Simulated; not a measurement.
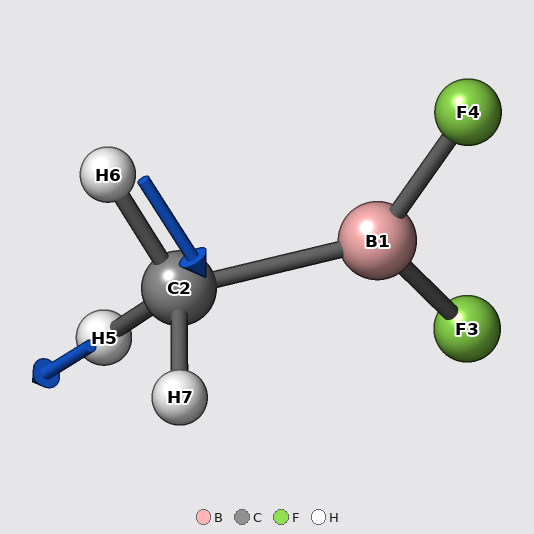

The arrows show one normal mode. Harmonic vibrations computed with RKS PBE0-D4/def2-TZVP at a stationary point of the same level.

**What kind of motion is it?**

Mostly out-of-phase stretching of 2 C–H bonds.

**Estimate its harmonic wavenumber.**

3162 cm⁻¹; it is mode 15 of 15 counted from the lowest.

Cost: the PBE0-D4/def2-TZVP vibrational analysis behind this (7 atoms in its input) took 16 s of wall time on 8 threads of AMD EPYC 7R43. The host was shared, so the time is rough. The program was a development build.
